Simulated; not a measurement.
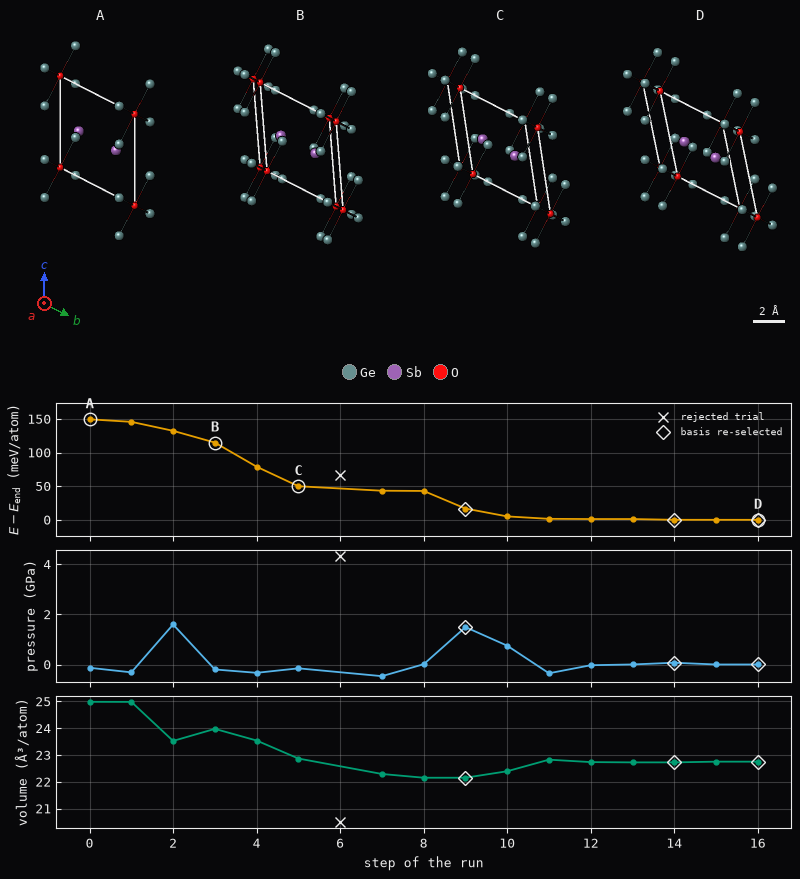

Frames of a relaxation of crystalline Ge$_{4}$Sb$_{2}$O (a generated structure, set up in I4/mmm), marked on the history of the run. Style: ball-and-stick. Shown: the cell of the calculation, along the a axis.

These are results of DFT PBE, scalar-relativistic, plane waves, PAW, not measurements.

Input
```yaml
crystal:
  lattice:
    - [-3.7258651346, 3.7258651346, 3.149823533]
    - [3.7258651346, -3.7258651346, 3.149823533]
    - [3.7258651346, 3.7258651346, -3.149823533]
  atoms:
    - { symbol: Ge, position: [0.2069767847, 0.2069767847, 0.4139535695] }
    - { symbol: Ge, position: [0.7930232153, 0.7930232153, 0.5860464305] }
    - { symbol: Ge, position: [0.2069767847, 0.7930232153, 0.0] }
    - { symbol: Ge, position: [0.7930232153, 0.2069767847, 0.0] }
    - { symbol: Sb, position: [0.75, 0.25, 0.5] }
    - { symbol: Sb, position: [0.25, 0.75, 0.5] }
    - { symbol: O, position: [0.0, 0.0, 0.0] }
basis:
  ecutwfc: 420
kpoints:
  mp_grid: { grid: [8, 8, 8] }
hamiltonian:
  xc: pbe
scf:
  occupations: { method: gaussian, width: 0.1 }
output:
  forces: true
  stress: true
  eigenvalues: true
  write_density: true
  write_potential: true
  elf: true
  volumetric_format: npy
relax:
  adjacent_minimum: "off"
  f_tol: 0.01
  max_steps: 80
  cell: { stress_tol: 0.05 }
```

Command:
```bash
dft run input.yaml --threads 1 --pin off --max-ram 2048MiB --backend cpu --events-out ev --progress --plain --runs-dir out
```

**Describe the path.**

The largest moves relative to the cell, 0.31 Å, are those of Ge1, Ge2, Ge3 and Ge4. Ge2 goes along [−1 −1 −2]. Sb and O stay in place. The volume changes by −8.9 %, with a = b = c 6.139 → 6.024 Å (−1.9 %), α 105.3° → 117.8°, β 105.3° → 117.8°, γ 118.3° → 93.8°. Near-neighbour distances that change, for instance: Ge1–O7 2.181 → 2.134 Å. The space group stays I4/mmm (No. 139). The energy falls by 149 meV per atom in 12 accepted moves (16 points after the start). The largest force component goes from 0.022 to 0.0025 eV/Å. The pressure goes from −0.13 to 0.00 GPa. The line search rejected the trial step at point 6 of the run, counted from 0. The SCF was repeated 3 times at an unchanged geometry on a basis and grid sized afresh for the cell, which shifted the energy by 26.2 meV per atom at most. Cost: 8.6 min on 1 thread of Arm Neoverse V2, with other jobs on the host, peak memory 0.73 GiB. Energy changes below include the shifts from bases selected anew. From step 0 to 3: Ge atoms move most (0.14 Å), volume −4.0 %, energy −34.6 meV per atom. From step 3 to 5: Ge atoms move most (0.10 Å), volume −4.6 %, energy −64.9 meV per atom. From step 5 to 16: Ge atoms move most (0.09 Å), volume −0.5 %, energy −49.9 meV per atom.
